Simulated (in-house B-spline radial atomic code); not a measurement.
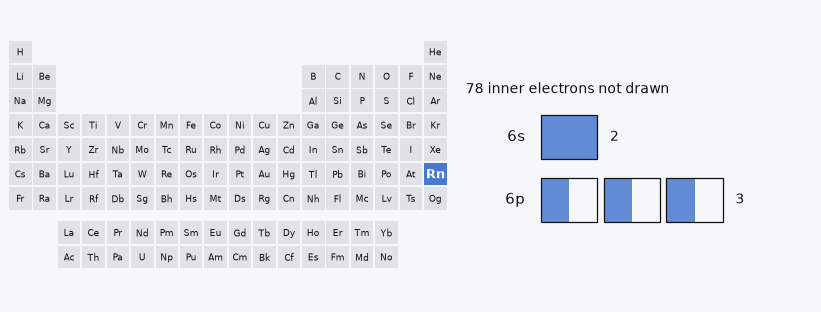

Fig. 1: Left, the place of radon in the periodic table; right, the outer shells as the input fills them: a box for each of the 2l + 1 orbitals, shaded by the share of the shell that is filled, with the electron count at the right.

# RPA and GW calculation, with input and output: Rn³⁺

- system: Rn³⁺, configuration [Xe] 4f14 5d10 6s2 6p3.
- method: RPA, second-order and SOSEX correlation energies and G0W0 (contour deformation) on a scalar-relativistic (spin-free one-electron X2C) mean field, all electrons, B-spline basis (in-house B-spline radial atomic code)

## Results in brief

```tsv
quantity	value
outcome	converged
mean-field total energy	−23559.22610 hartree
total energy with exact exchange alone	−23554.05850 hartree
exact exchange energy	−422.80272 hartree
RPA correlation, extrapolated in the angular momentum of the empty orbitals	−7.06945 hartree
RPA correlation, as summed	−6.86599 hartree
direct second-order term	−7.85546 hartree
second-order exchange term	1.96102 hartree
SOSEX term	1.87176 hartree
hardware	1 CPU thread, shared host
wall time	17 s
```

## Remarks

Caveats: spin-orbit coupling, Breit and QED terms are absent.

## Input
```
Z = 86
electrons = 83.0
configuration = [Xe] 4f14 5d10 6s2 6p3
hamiltonian = x2c
method = pbeh
lmax = 9
exact_exchange_fraction = 1.0
rms_radius = 5.6915
spin_polarised = True
box_radius = 14.14
intervals = 67
```

The run was one of a batch that the task file lists, launched with:
```bash
python <driver script> task.json out
```

The program writes its results to a structured record and prints no log; tables and figures of this report are taken from that record.

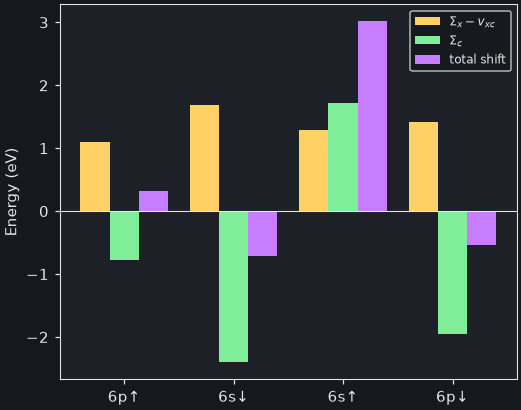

Fig. 2: Parts of the G₀W₀ correction to each level for Rn³⁺ ([Xe] 4f¹⁴ 5d¹⁰ 6s² 6p³). All-electron spherical atom, scalar X2C, PBE with 100 % exact exchange start, no spin-orbit coupling, Breit or QED terms; computed with a B-spline radial code. The quasi-particle equation is solved at full frequency; levels of low quasi-particle weight Z are left out. Σ columns are in eV, and Σc holds an estimate for the angular momenta beyond the basis. G₀W₀ moves the highest occupied level, 6p↑, from −41.65 to −41.34 eV (renormalisation factor Z = 0.97). The empty level 6p↓ goes from −28.16 to −28.70 eV.

| Level | Mean field (eV) | Σx − vxc (eV) | Σc (eV) | Z | G₀W₀ (eV) |
| --- | --- | --- | --- | --- | --- |
| 6p↑ | −41.65 | 1.10 | −0.78 | 0.97 | −41.34 |
| 6s↓ | −53.92 | 1.69 | −2.40 | 0.97 | −54.63 |
| 6s↑ | −61.49 | 1.29 | 1.72 | 0.88 | −58.48 |
| 6p↓ | −28.16 | 1.42 | −1.96 | 0.97 | −28.70 |
